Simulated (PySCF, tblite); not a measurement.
**C₅H₁₄GeSe: geometry, infrared bands and NMR shifts**

What infrared bands and NMR shifts should C₅H₁₄GeSe (`CC(C)(C)C[Se][GeH3]`) show?

Computed with tblite 0.8.0 and PySCF 2.14.0, with density-fitted response routines of our own, on a single molecule in the gas phase. Atoms count from 0, in the outputs and in this text.

### 1 The starting structure

21 atoms, charge 0, multiplicity 1; geometry from: force field or distance geometry start.

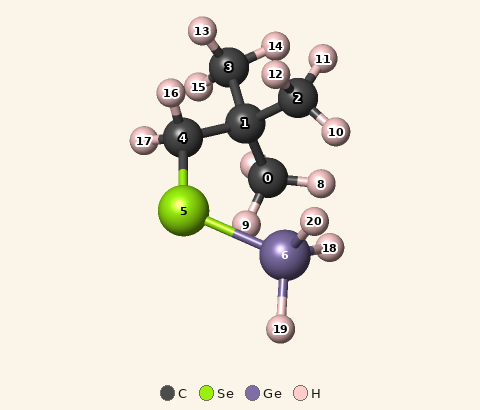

The starting geometry (carbon dark grey, selenium green, germanium purple, hydrogen pink), atoms numbered.

### 2 Geometry optimisation with GFN2-xTB

What the job is given:

```
{"job": {"kind": "relax", "xc": "GFN2-xTB", "basis": "xTB"}, "charge": 0, "multiplicity": 1}
C      0.035700    -0.302200    -1.351100
C     -0.640100    -0.268400    -0.012000
C     -0.761300     1.130700     0.538500
C     -2.081600    -0.728500    -0.245300
C     -0.074900    -1.261500     0.977800
Se     1.776000    -1.079900     1.391400
Ge     2.802800     0.878800     0.633500
H     -0.620800    -0.880200    -2.032900
H      0.148500     0.700500    -1.806700
H      1.033100    -0.775100    -1.323000
H     -0.017400     1.836400     0.191900
H     -1.752400     1.525600     0.134600
H     -0.847100     1.080500     1.641700
H     -2.518400    -0.907800     0.779500
H     -2.614500     0.126500    -0.713400
H     -2.030800    -1.642000    -0.826300
H     -0.690000    -1.154100     1.907500
H     -0.339400    -2.286100     0.588100
H      2.164900     1.350900    -0.676900
H      4.348000     0.689500     0.407000
H      2.671000     1.983500     1.736800
```

Command:

```sh
> OMP_NUM_THREADS=1 python probes_run.py task.json out
```

The driver reads the jobs from task.json and runs them one after another.

The program printed:

```text
step      E/eV     max force
  0    -624.12014    1.792
  1    -624.37104    1.063
  2    -624.50198    0.704
  3    -624.58774    0.820
  4    -624.67587    0.863
  5    -624.73086    0.672
  6    -624.77735    0.405
  7    -624.79488    0.264
  8    -624.80339    0.270
  9    -624.81196    0.278
 10    -624.82065    0.266
 11    -624.82766    0.197
 12    -624.83329    0.191
 13    -624.83941    0.251
 14    -624.84582    0.195
 15    -624.85085    0.152
 16    -624.85454    0.132
 17    -624.85845    0.170
 18    -624.86402    0.211
 19    -624.87175    0.216
 20    -624.88087    0.236
 21    -624.89027    0.238
 22    -624.90021    0.310
 23    -624.90994    0.276
 24    -624.91790    0.231
 25    -624.92420    0.192
 26    -624.92930    0.188
 27    -624.93434    0.225
 28    -624.94031    0.257
 29    -624.94732    0.275
 30    -624.95443    0.181
 31    -624.96053    0.165
 32    -624.96562    0.162
 33    -624.96714    0.268
 34    -624.97364    0.228
 35    -624.97726    0.151
 36    -624.98213    0.091
 37    -624.98385    0.096
 38    -624.98559    0.093
 39    -624.98705    0.101
 40    -624.98912    0.100
 41    -624.99168    0.149
 42    -624.99509    0.163
 43    -624.99912    0.156
 44    -625.00322    0.123
 45    -625.00667    0.123
 46    -625.00967    0.125
 47    -625.01303    0.133
 48    -625.01648    0.216
 49    -625.02164    0.169
 50    -625.02667    0.129
 51    -625.03322    0.190
 52    -625.03588    0.143
 53    -625.04356    0.196
 54    -625.05108    0.183
 55    -625.05720    0.258
 56    -625.06626    0.178
 57    -625.07480    0.171
 58    -625.08468    0.207
 59    -625.08815    0.135
 60    -625.09175    0.097
 61    -625.09344    0.190
 62    -625.09579    0.131
 63    -625.09827    0.078
 64    -625.10066    0.099
 65    -625.10367    0.115
 66    -625.10662    0.106
 67    -625.10898    0.104
 68    -625.11042    0.104
 69    -625.11172    0.072
 70    -625.11294    0.094
 71    -625.11416    0.087
 72    -625.11515    0.071
 73    -625.11605    0.070
 74    -625.11679    0.063
 75    -625.11741    0.054
 76    -625.11784    0.066
 77    -625.11831    0.069
 78    -625.11899    0.064
 79    -625.12004    0.083
 80    -625.12131    0.079
 81    -625.12247    0.080
 82    -625.12345    0.081
 83    -625.12446    0.072
 84    -625.12559    0.101
 85    -625.12669    0.085
 86    -625.12756    0.065
 87    -625.12827    0.065
 88    -625.12897    0.066
 89    -625.12970    0.071
 90    -625.13028    0.051
 91    -625.13070    0.049
 92    -625.13113    0.050
 93    -625.13175    0.060
 94    -625.13258    0.070
 95    -625.13353    0.094
 96    -625.13438    0.055
 97    -625.13495    0.040
 98    -625.13520    0.036
 99    -625.13538    0.035
100    -625.13553    0.030
101    -625.13568    0.021
102    -625.13584    0.022
103    -625.13599    0.025
104    -625.13614    0.027
105    -625.13630    0.027
106    -625.13651    0.033
107    -625.13677    0.047
108    -625.13707    0.057
109    -625.13746    0.054
110    -625.13802    0.054
111    -625.13881    0.073
112    -625.13983    0.088
113    -625.14089    0.080
114    -625.14186    0.062
115    -625.14281    0.057
116    -625.14404    0.096
117    -625.14559    0.128
118    -625.14763    0.207
119    -625.15021    0.156
120    -625.15606    0.194
121    -625.16055    0.179
122    -625.16765    0.255
123    -625.17118    0.275
124    -625.16996    0.348
125    -625.17965    0.104
126    -625.18206    0.122
127    -625.18518    0.121
128    -625.18682    0.099
129    -625.18862    0.073
130    -625.19111    0.065
131    -625.19280    0.092
132    -625.19452    0.101
133    -625.19611    0.095
134    -625.19758    0.094
135    -625.19687    0.204
136    -625.19923    0.076
137    -625.19967    0.042
138    -625.20011    0.024
139    -625.20029    0.019
140    -625.20037    0.019
141    -625.20044    0.016
142    -625.20049    0.018
143    -625.20053    0.017
144    -625.20059    0.014
145    -625.20065    0.017
146    -625.20071    0.018
147    -625.20079    0.024
148    -625.20091    0.031
149    -625.20106    0.028
150    -625.20121    0.027
151    -625.20137    0.026
152    -625.20157    0.034
153    -625.20183    0.042
154    -625.20211    0.035
155    -625.20235    0.034
156    -625.20254    0.037
157    -625.20276    0.037
158    -625.20301    0.035
159    -625.20330    0.033
160    -625.20356    0.031
161    -625.20375    0.022
162    -625.20390    0.026
163    -625.20404    0.028
164    -625.20417    0.025
165    -625.20427    0.021
166    -625.20434    0.019
167    -625.20439    0.017
168    -625.20444    0.015
169    -625.20450    0.014
170    -625.20456    0.015
171    -625.20460    0.013
172    -625.20464    0.011
173    -625.20468    0.010
174    -625.20471    0.011
175    -625.20474    0.012
176    -625.20478    0.013
177    -625.20482    0.013
178    -625.20486    0.013
179    -625.20490    0.014
180    -625.20493    0.013
181    -625.20497    0.013
182    -625.20503    0.017
183    -625.20510    0.019
184    -625.20516    0.018
185    -625.20521    0.011
186    -625.20524    0.009
```

Step by step: (not every step is listed)

```csv
step,energy from step 0 (eV),largest force (eV/Å)
0,0.0000,1.7918
1,-0.2509,1.0634
2,-0.3818,0.7035
3,-0.4676,0.8201
4,-0.5557,0.8632
5,-0.6107,0.6719
6,-0.6572,0.4049
7,-0.6747,0.2639
8,-0.6833,0.2702
25,-0.8041,0.1919
42,-0.8750,0.1629
59,-0.9680,0.1350
76,-0.9977,0.0656
93,-1.0116,0.0600
110,-1.0179,0.0540
127,-1.0650,0.1206
144,-1.0805,0.0144
161,-1.0836,0.0221
178,-1.0847,0.0133
181,-1.0848,0.0130
182,-1.0849,0.0168
183,-1.0850,0.0193
184,-1.0850,0.0181
185,-1.0851,0.0114
186,-1.0851,0.0094
```

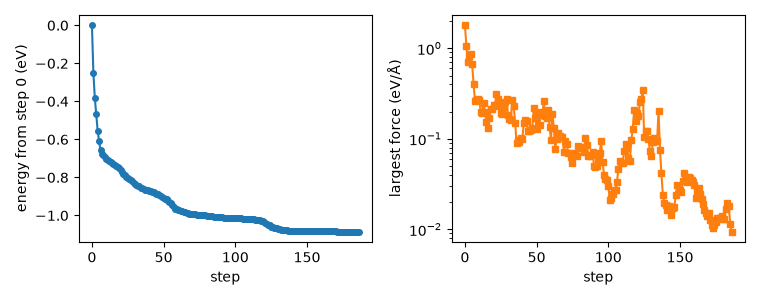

Energy and largest force along the relaxation.

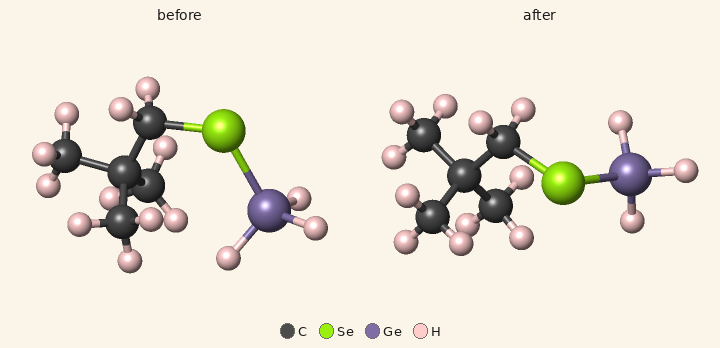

The geometry before (left) and after (right).

Close pairs (by a distance rule), those that changed most:

```csv
bond,before (Å),after (Å),change (Å)
C4–Se5,1.905,1.985,+0.080
Ge6–H19,1.573,1.500,-0.073
Ge6–H20,1.567,1.507,-0.060
C2–H11,1.141,1.087,-0.053
C3–H13,1.128,1.088,-0.040
C4–H17,1.128,1.092,-0.036
C4–H16,1.120,1.093,-0.027
C0–C1,1.500,1.528,+0.027
```

The final coordinates are the input of the step that follows.

### 3 Infrared spectrum with GFN2-xTB

What the job is given:

```
{"job": {"kind": "ir", "xc": "GFN2-xTB", "basis": "xTB"}, "charge": 0, "multiplicity": 1}
C     -0.692833    -0.581289    -1.800918
C     -0.705924    -0.254186    -0.308724
C     -0.438616     1.235159    -0.103701
C     -2.075624    -0.610238     0.282478
C      0.334188    -1.100016     0.426704
Se     2.232591    -0.784775    -0.060803
Ge     2.744807     0.843236     1.507473
H     -0.957356    -1.623072    -1.968463
H     -1.402183     0.046516    -2.334984
H      0.300091    -0.410795    -2.214249
H      0.480702     1.529498    -0.609034
H     -1.253535     1.828232    -0.511914
H     -0.343614     1.466408     0.958104
H     -2.119866    -0.350754     1.338349
H     -2.860398    -0.065509    -0.236842
H     -2.273949    -1.674807     0.180207
H      0.268044    -0.941164     1.505642
H      0.169884    -2.159295     0.219761
H      2.552174     2.255566     1.019769
H      4.174372     0.706247     1.939761
H      1.858124     0.661982     2.711956
```

The program printed:

```text
mode    cm-1     km/mol
  1      46.8      0.31
  2      70.0      0.57
  3     122.3      0.28
  4     142.4      0.11
  5     168.2      0.21
  6     200.2      0.01
  7     238.8      0.26
  8     259.0      2.75
  9     271.5      5.44
 10     274.0      1.35
 11     330.1      0.12
 12     386.9      1.66
 13     413.7      0.40
 14     450.1      0.20
 15     466.4     48.14
 16     473.3     43.60
 17     621.3      1.60
 18     749.0    777.54
 19     790.5      3.24
 20     816.5     11.85
 21     827.1    158.56
 22     849.2    132.79
 23     943.3      7.39
 24     962.9      0.66
 25     967.8      0.64
 26     968.8      1.14
 27    1029.6      0.21
 28    1033.9      0.32
 29    1111.6      4.47
 30    1190.9     29.94
 31    1252.5      3.21
 32    1269.9     20.19
 33    1286.1      6.77
 34    1400.5      6.03
 35    1406.9     10.13
 36    1420.0      6.43
 37    1433.5      0.67
 38    1480.8      3.83
 39    1486.4      0.14
 40    1490.4      1.51
 41    1501.9      6.97
 42    1505.4      3.39
 43    1507.3      7.28
 44    1881.2    151.77
 45    1965.2    468.49
 46    2012.2    436.69
 47    2937.8     18.52
 48    2961.8     16.02
 49    2990.2     37.20
 50    3005.3     30.50
 51    3018.2     46.67
 52    3026.7     30.93
 53    3030.7      1.33
 54    3032.2     16.85
 55    3036.9     25.35
 56    3038.0     50.81
 57    3042.0     68.20
```

The strongest bands and the atoms that carry them (share of the mass-weighted mode):

```csv
cm⁻¹,km/mol,atoms
749,777.5,"H20 38 %, H19 32 %, H18 26 %"
827,158.6,"H20 42 %, H19 33 %, H18 15 %"
849,132.8,"H18 52 %, H19 28 %, H20 17 %"
1881,151.8,"H20 46 %, H18 38 %, H19 16 %"
1965,468.5,"H18 57 %, H20 40 %"
2012,436.7,"H19 82 %, H20 13 %"
3038,50.8,"H11 36 %, H15 32 %"
3042,68.2,"H14 42 %, H8 24 %, H11 15 %"
```

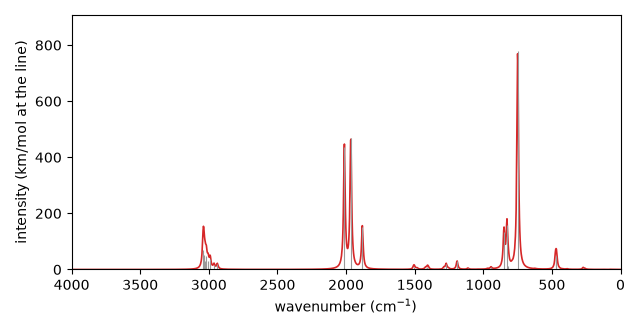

The infrared spectrum from these modes, unscaled. Lines are broadened to a width of 14 cm⁻¹ (Lorentzian).

### 4 Shielding tensors: PBE0/pcSseg-1

Same as in step 3 but for these lines:

```diff
@@ -1,2 +1,2 @@
-{"job": {"kind": "ir", "xc": "GFN2-xTB", "basis": "xTB"}, "charge": 0, "multiplicity": 1}
+{"job": {"kind": "nmr", "xc": "PBE0", "basis": "pcSseg-1"}, "charge": 0, "multiplicity": 1}
 C     -0.692833    -0.581289    -1.800918
```

Level: GIAO PBE0/pcSseg-1 NMR shielding, non-relativistic, gas phase.

The program printed:

```text
coarse grid: 75256 points
cycle   1  E = -4676.1520251336  dE = -1.198e+00  |g| = 1.123e+00  |ddm| = 4.133e+00
cycle   2  E = -4676.1291335827  dE =  2.289e-02  |g| = 9.985e-01  |ddm| = 1.093e+00
cycle   3  E = -4676.2372977839  dE = -1.082e-01  |g| = 1.756e-01  |ddm| = 7.564e-01
cycle   4  E = -4676.2420493843  dE = -4.752e-03  |g| = 5.556e-02  |ddm| = 2.084e-01
cycle   5  E = -4676.2427491684  dE = -6.998e-04  |g| = 1.413e-02  |ddm| = 6.424e-02
cycle   6  E = -4676.2427909070  dE = -4.174e-05  |g| = 2.071e-03  |ddm| = 1.318e-02
cycle   7  E = -4676.2427915104  dE = -6.034e-07  |g| = 8.303e-04  |ddm| = 3.132e-03
final grid: 157360 points
cycle   8  E = -4676.2427883171  dE = -2.441e-08  |g| = 1.159e-03  |ddm| = 3.812e-03
cycle   9  E = -4676.2427880648  dE =  2.523e-07  |g| = 1.637e-03  |ddm| = 3.276e-03
cycle  10  E = -4676.2427886357  dE = -5.709e-07  |g| = 1.215e-04  |ddm| = 1.797e-03
cycle  11  E = -4676.2427886392  dE = -3.549e-09  |g| = 2.532e-05  |ddm| = 1.452e-04
cycle  12  E = -4676.2427886394  dE = -1.692e-10  |g| = 5.717e-06  |ddm| = 3.317e-05
converged SCF energy = -4676.2427886394

GIAO shielding tensors (ppm)
atom      isotropic    diamagn.    paramagn.     s11        s22        s33       span
  0 C      158.151     247.805     -89.654    139.957    147.906    186.590     46.634
  1 C      151.744     244.283     -92.539    142.826    149.873    162.535     19.709
  2 C      155.997     249.753     -93.757    142.394    146.673    178.923     36.529
  3 C      154.014     247.562     -93.548    136.643    137.879    187.520     50.877
  4 C      131.858     248.580    -116.721    101.219    138.043    156.312     55.093
  5 Se    2076.600    2999.928    -923.329   1792.878   1842.211   2594.710    801.832
  6 Ge    1478.970    2755.705   -1276.734   1349.261   1413.035   1674.615    325.355
  7 H       31.154      31.438      -0.284     27.529     27.719     38.215     10.686
  8 H       30.916      31.154      -0.238     26.833     28.103     37.813     10.980
  9 H       29.874      31.008      -1.134     23.985     31.810     33.826      9.841
 10 H       30.007      32.578      -2.571     25.387     31.552     33.082      7.695
 11 H       30.827      32.312      -1.485     26.451     28.595     37.435     10.984
 12 H       31.130      33.168      -2.039     26.020     31.053     36.316     10.296
 13 H       30.786      31.132      -0.346     26.537     28.767     37.053     10.516
 14 H       30.501      30.890      -0.389     26.309     27.564     37.632     11.322
 15 H       30.796      31.046      -0.250     26.807     28.097     37.486     10.679
 16 H       29.347      32.970      -3.623     22.195     30.792     35.056     12.861
 17 H       28.990      32.552      -3.562     21.833     29.544     35.594     13.761
 18 H       27.059      28.870      -1.811     19.385     23.123     38.670     19.285
 19 H       27.191      28.138      -0.946     19.478     21.602     40.494     21.016
 20 H       27.466      29.314      -1.848     20.613     23.607     38.178     17.565
```

Wall time 1.9 min (1 thread of Arm Neoverse N1, shared host); peak memory 1.1 GiB.

The references, computed at this level on geometries of the same kind, shield at (ppm): ¹H TMS 31.72, ¹³C TMS 186.9, ⁷⁷Se Me2Se 1758, ⁷³Ge GeMe4 1331. Their shielding less the atom's gives the shift. The references are single molecules in the gas phase. Atoms listed in one row are averaged.

```csv
atoms,environment,σ (ppm),δ (ppm)
C4,sp3 CH2 bonded to Se,131.9,55.1
C1,quaternary sp3 carbon,151.7,35.2
"C0, C2, C3",methyl carbon,156.1,30.9
"H18, H19, H20",hydrogen on a germanium bonded to Se,27.24,4.48
"H16, H17",hydrogen on an sp3 CH2 bonded to Se,29.17,2.55
"H7, H8, H9, H10, H11 and 4 more",hydrogen on a methyl carbon,30.67,1.05
Se5,"selenium bonded to C, Ge",2077,-318
Ge6,"germanium bonded to Se, 3 H",1479,-148
```

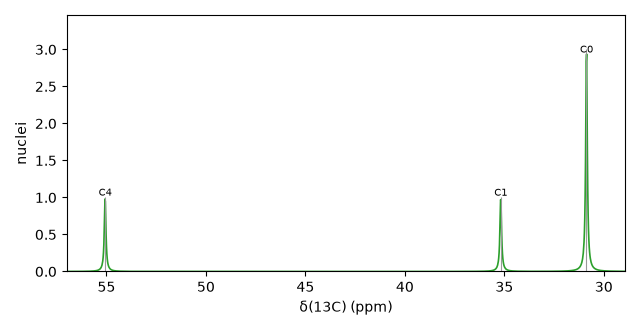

¹³C lines at the computed shifts, without couplings. Lines are broadened to a width of 0.10 ppm (Lorentzian).

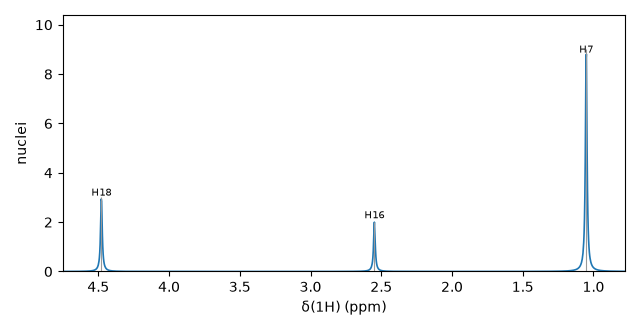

¹H lines at the computed shifts, without couplings. Lines are broadened to a width of 0.01 ppm (Lorentzian).

Charges from the same density, by scheme (e):

```csv
atoms,Mulliken,IAO,Hirshfeld,ESP fit
"C0, C2, C3",-0.15,-0.42,-0.12,-0.50
C1,-0.61,0.06,0.02,0.82
C4,-0.18,-0.34,-0.08,-0.69
Se5,-0.29,-0.10,-0.04,-0.15
Ge6,0.20,0.37,0.26,0.17
```

Hirshfeld charges:

C0 -0.12; C1 0.02; C2 -0.12; C3 -0.12; C4 -0.08; Se5 -0.04; Ge6 0.26; H7 0.04; H8 0.04; H9 0.03; H10 0.03; H11 0.04; H12 0.03; H13 0.04; H14 0.04; H15 0.04; H16 0.03; H17 0.04; H18 -0.07; H19 -0.07; H20 -0.07

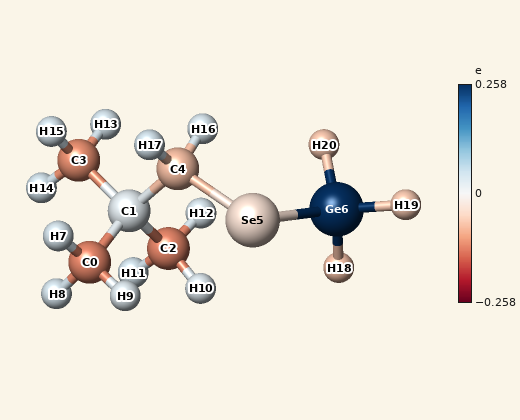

Hirshfeld charges, as colours on the atoms.

Mayer bond orders: C0–C1 1.01, C1–C2 1.01, C1–C3 1.01, C1–C4 0.96, C4–Se5 1.02, Se5–Ge6 0.98.

### 5 What came out

```
                                                               quantity                 value
                              strongest single infrared mode (GFN2-xTB)  749 cm⁻¹, 778 km/mol
                                           zero-point energy (GFN2-xTB)        106.6 kcal/mol
¹³C shifts against TMS (PBE0/pcSseg-1, means over atoms taken as alike)  55.1, 35.2, 30.9 ppm
 ¹H shifts against TMS (PBE0/pcSseg-1, means over atoms taken as alike)  4.48, 2.55, 1.05 ppm
                              ⁷⁷Se shifts against Me2Se (PBE0/pcSseg-1)              -318 ppm
                              ⁷³Ge shifts against GeMe4 (PBE0/pcSseg-1)              -148 ppm
```

In words: Relaxing lowered the energy by 1.085 eV in 186 steps; the close pair that moved most is C4–Se5, from 1.905 to 1.985 Å. No mode is imaginary among the 57: a minimum at this level. The strongest single mode, at 749 cm⁻¹, is spread over several atoms, H20, H19, H18 among them. GFN2-xTB is a fitted tight-binding method: band positions and strengths are rough. Its intensities can rank the bands wrongly. At PBE0/pcSseg-1: The largest span, 802 ppm, is at Se5, where the paramagnetic term is -923 ppm. Spin-orbit coupling is left out, which matters for shieldings and couplings at and beside the heavy atoms.
